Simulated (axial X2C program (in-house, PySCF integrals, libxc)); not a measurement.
**Relativistic diatomic calculation for YC⁺**

YC⁺, single determinant with M_S = 1 and |Λ| = 1. Computed at this level: PBE0, spin-free X2C-1e, Y dyall-cv3z, C dyall-v3z (cores contracted) (axial X2C program (in-house, PySCF integrals, libxc)).

Input file:
```
{"zs": [39, 6], "q": 1, "bas": ["dyall-cv3z", "dyall-v3z"], "levels": ["PBE0", "HF", "BLYP"], "cc": true, "r0": 1.97, "thr": -2.0, "nmax": 90, "npts": 10, "nst": 2, "ntry": 6}
```

The line is the task of a batch: nuclear charges, charge, bases, the levels to run, a first guess of the distance and further settings. This report covers PBE0 without spin-orbit coupling. The log is that of the reference distance 1.962 Å.

Launched within a batch (the task file carries these settings):
```bash
python <driver script> task.json out
```

Output:
```
spin-free X2C-1e  PBE0
basis functions 203  fitting functions 992  grid points 5079
iter        total energy     max residual
   1      -3422.115175099     2.95e+00
   2      -3422.374020325     2.34e-02
   3      -3422.374364492     1.75e-02
   4      -3422.374368626     5.70e-03
   5      -3422.374481424     2.78e-03
   6      -3422.374484578     1.17e-03
   7      -3422.374485373     9.47e-05
   8      -3422.374485423     7.50e-05
   9      -3422.374485454     5.28e-05
  10      -3422.374485457     7.13e-06
converged
one-electron -4844.28801988  Coulomb 1474.13971867  exact exchange -28.36651938  xc functional -86.97254323  nuclear repulsion 63.11287837
```

The points of the curve:

| R (Å) | E (hartree) | dipole (D; origin at the first atom, positive when the second is positive) | highest filled (eV) | lowest empty (eV) |
| --- | --- | --- | --- | --- |
| 1.707 | −3422.338546 | −3.86 | −11.37 | −8.85 |
| 1.785 | −3422.359076 | −4.15 | −10.96 | −8.53 |
| 1.844 | −3422.368272 | −4.34 | −10.70 | −8.32 |
| 1.903 | −3422.373138 | −4.51 | −10.46 | −8.14 |
| 1.962 | −3422.374485 | −4.65 | −10.24 | −7.98 |
| 2.031 | −3422.372546 | −4.78 | −10.02 | −7.83 |
| 2.099 | −3422.367822 | −4.84 | −9.83 | −7.69 |
| 2.188 | −3422.359215 | −4.81 | −9.64 | −7.76 |
| 2.296 | −3422.347127 | −4.66 | −9.55 | −7.89 |
| 2.453 | −3422.328924 | −4.58 | −9.59 | −8.04 |

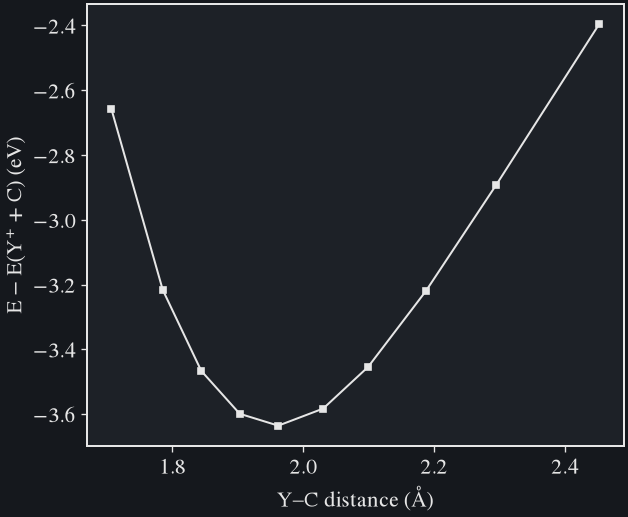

Figure 1. Energy at 10 bond lengths, for one set of occupations held fixed; the line joins the points. A polynomial of degree 6 through 9 points gives rₑ = 1.958 Å, ωₑ = 759.7 cm⁻¹, ωₑxₑ = 4.8 cm⁻¹ and Bₑ = 0.4158 cm⁻¹. The minimum lies 3.64 eV below Y⁺ + C, each computed as one determinant at the same level.

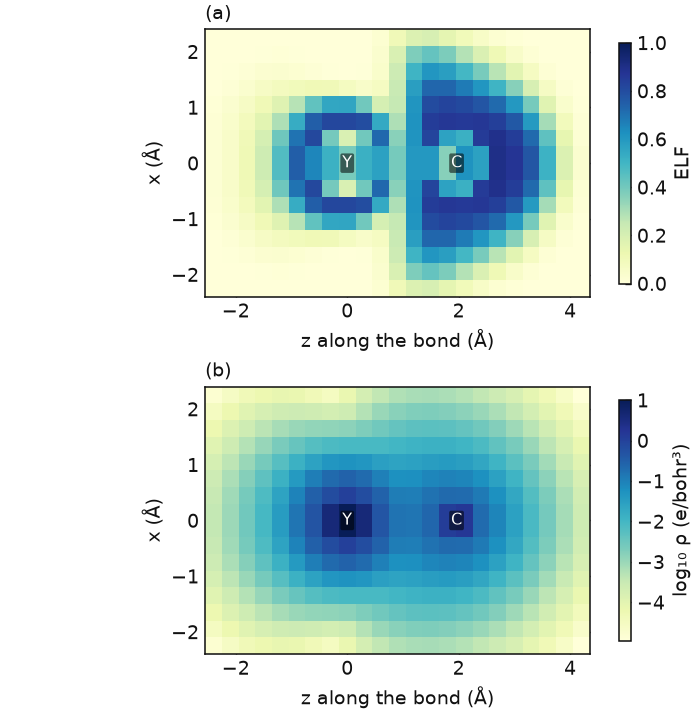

Figure 2. (a) electron localisation function; (b) electron density on a logarithmic scale, in a plane that holds the axis, at 1.96 Å, on points 0.3 Å apart (one half computed, the other mirrored); the structure near the nuclei is finer than these points.

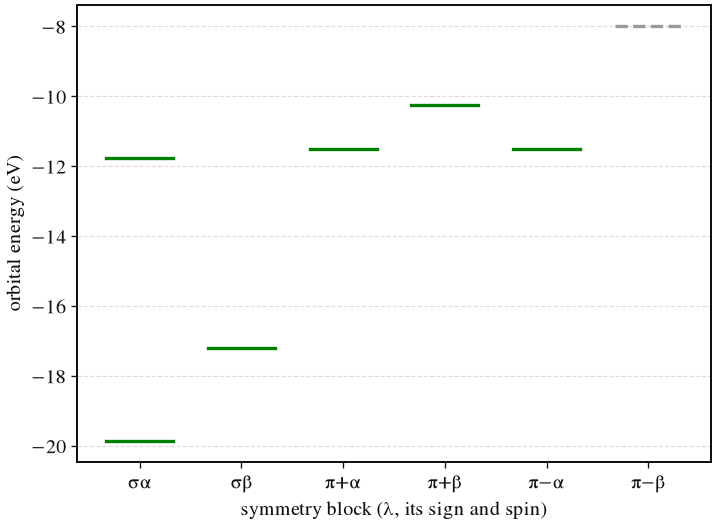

Figure 3. Orbital energies near the frontier at 1.96 Å, filled (solid) and empty (dashed); a label such as π−α means λ = −1 and α spin. The highest filled orbital (π+β; 50 % Y d, 44 % C p) lies at −10.24 eV, the lowest empty one (π−β; 55 % Y d, 40 % C p) at −7.98 eV.

Summary:

| quantity | value |
| --- | --- |
| outcome | converged |
| bond length rₑ | 1.958 Å |
| ωₑ | 759.7 cm⁻¹ |
| energy at the minimum | −3422.37449 hartree |
| depth below the fragments | 3.64 eV |
| largest ⟨S²⟩ along the curve | 2.59 |
| hardware | 1 thread of Arm Neoverse V1, 24 GiB of memory available, shared host |
| wall time | 12 s |
| peak memory | 0.91 GiB |

Remarks:

⟨S²⟩ reaches 2.59 where a pure state of this multiplicity has 2.00, so the determinant is spin-contaminated.
